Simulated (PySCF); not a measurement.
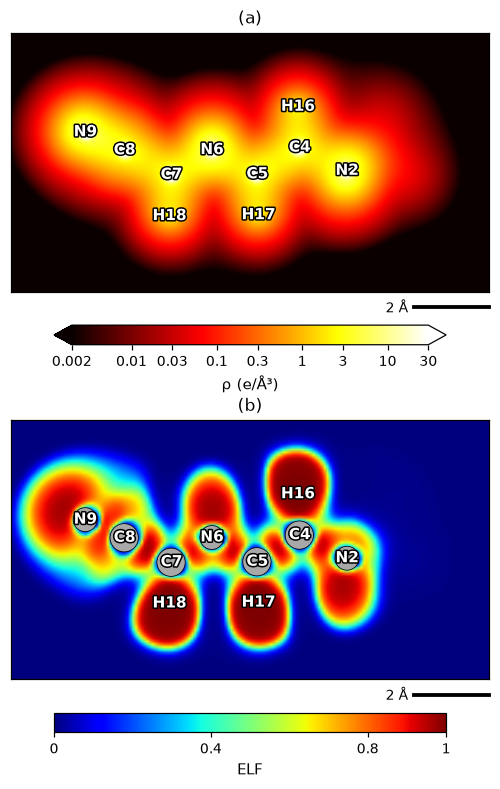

*C₆H₉N₃ (SMILES CN(C)/C=C/N=C/C#N). (a) total electron density; (b) ELF on the plane of atoms C4, C5 and N6. Grey discs cover the atomic cores in the ELF map.*

Geometry: GFN2-xTB.

Theory: B3LYP/pcSseg-1, SCF density, gas phase, non-relativistic in PySCF 2.14.0.

Input

```
{"job": {"kind": "nmr", "xc": "B3LYP", "basis": "pcSseg-1", "pop": false}, "charge": 0, "multiplicity": 1}
C     -1.987955    -1.443286     0.490841
N     -1.472492    -0.118800     0.186459
C     -2.311134     0.567985    -0.781840
C     -0.143072    -0.204142    -0.285950
C      0.875414     0.368767     0.361111
N      2.141126     0.255572    -0.139186
C      3.122752     0.795763     0.463707
C      4.435910     0.687955    -0.040023
N      5.520815     0.629617    -0.407666
H     -2.037139    -2.095239    -0.394445
H     -2.989000    -1.339170     0.906607
H     -1.345044    -1.910434     1.235083
H     -3.311786     0.669350    -0.364460
H     -1.902957     1.561235    -0.961558
H     -2.379116     0.033714    -1.741588
H      0.048621    -0.756580    -1.208084
H      0.702828     0.924891     1.283961
H      3.032227     1.372803     1.397031
```

Launched as:

```sh
OMP_NUM_THREADS=1 python ens_run.py task.json out
```

Q: What do the fields say about this system?

A:
- The plane passes through N, C and H nuclei.
- C–N (1.15 Å): ρ is about 3.6 e/Å³ halfway; the ELF peaks at about 0.85 between the atoms (a multiple bond).
- C–C (1.34 Å): ρ is about 2.3 e/Å³ halfway; the ELF peaks at about 0.95 between the atoms: a multiple bond.
- C–H (1.09 Å): ρ is about 2 e/Å³ halfway; the ELF climbs to about 1 towards the hydrogen, as it does in any bond to H; a covalent bond by its length.
- C–N (1.27 Å): the density is about 2.8 e/Å³ at the midpoint; the ELF peaks at about 0.90 between the atoms, as expected for localised, covalent bonding.
- C–C (1.41 Å): the density is about 2 e/Å³ at the midpoint; the ELF peaks at about 0.95 between the atoms (a covalent bond).
- The ELF also peaks beside N2, N6 and N9, away from the bonds: lone-pair regions.

The B3LYP/pcSseg-1 NMR shielding run behind this (18 atoms in its input) needed 1.8 min of wall time on one thread of Intel Xeon at 2.5 GHz, with a peak memory of 0.89 GiB. The host was shared, so the time is rough.
